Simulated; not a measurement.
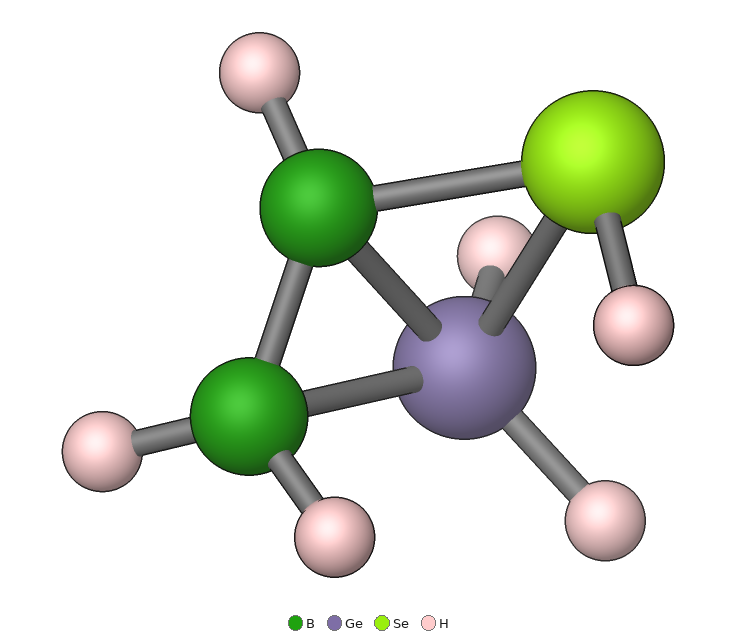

The picture shows the input geometry.

Input file:

```yaml
crystal:
  periodic: [false, false, false]
  atoms:
    - {symbol: B, position_ang: [-0.679289, 1.209572, -0.092622]}
    - {symbol: B, position_ang: [-1.065966, -0.310274, -0.509981]}
    - {symbol: Ge, position_ang: [0.611091, -0.275120, 0.946928]}
    - {symbol: Se, position_ang: [0.435958, -1.519675, -1.253063]}
    - {symbol: H, position_ang: [0.276521, 1.775567, -0.569297]}
    - {symbol: H, position_ang: [-1.411183, 1.836131, 0.624211]}
    - {symbol: H, position_ang: [-1.916049, -1.055214, -0.114418]}
    - {symbol: H, position_ang: [2.079211, 0.165064, 0.860239]}
    - {symbol: H, position_ang: [0.499953, -1.420334, 1.973624]}
    - {symbol: H, position_ang: [1.252952, -0.456918, -1.862622]}
basis:
  gaussian: {orbitals: def2-SVP}
hamiltonian: {xc: {name: PBE}}
md: {timestep: 1 fs, n_steps: 50, ensemble: nvt_langevin, temperature: 1500, initial_velocities: maxwell_boltzmann, friction: 0.01, seed: 78}
```

It was started with:

```sh
dft run in.yaml --threads 4 --pin off --events-out ev --progress --plain --max-ram 10444MiB
```

What the program printed (its end):

```
mean field -123279.24129230 eV, -4530.4285558209 hartree, gradient 1.5e-5 eV, S^2 0.000000; 1 other end points of the search recorded, 0 dependent functions left out
the calculation of the forces begins
reference -123279.24132906 eV, -4530.4285571720 hartree; 41, 41 occupied and 81, 81 virtual orbitals, 1353 factors
md step    50: t =    50.00 fs  T =  1051.2 K  F+E_penalty+E_count = -123279.24129230 eV  E_kin = 1.358759 eV  (30 SCF iters)
Total energy: -123279.24132906 eV, -4530.4285571720 hartree
Atom 0 at    -0.883493     1.184295    -0.006875 Å, force     1.449172    -1.105058    -1.484270 eV/Å
Atom 1 at    -1.284566    -0.272326    -0.739379 Å, force     0.940798     0.963723     0.398713 eV/Å
Atom 2 at     0.537131    -0.019054     0.991812 Å, force    -2.900463     1.721608    -2.672441 eV/Å
Atom 3 at     0.443978    -1.499224    -1.209202 Å, force     0.126721     0.795096     0.235051 eV/Å
Atom 4 at     0.128904     1.731546    -0.553166 Å, force    -0.288742    -0.274760     0.097710 eV/Å
Atom 5 at    -1.506533     1.999152     0.558663 Å, force    -0.883444     0.556914     0.673498 eV/Å
Atom 6 at    -2.217075    -1.012327    -0.766459 Å, force    -0.442785    -0.507884     0.087274 eV/Å
Atom 7 at     1.638523     0.670315     1.563385 Å, force     2.726964     1.227967     0.619384 eV/Å
Atom 8 at     0.345418    -1.177861     1.722243 Å, force    -0.586686    -3.350020     2.275240 eV/Å
Atom 9 at     1.349280    -0.416348    -1.694621 Å, force    -0.141536    -0.027586    -0.230160 eV/Å
Dipole moment:     0.467429    -0.388819    -0.005632 e Å
```

The run converged.

Time and hardware: the run behind this (10 atoms in its input) took 54 s (wall time) on 4 threads of Intel Xeon at 2.6 GHz. The host was shared, and the program was a development build.
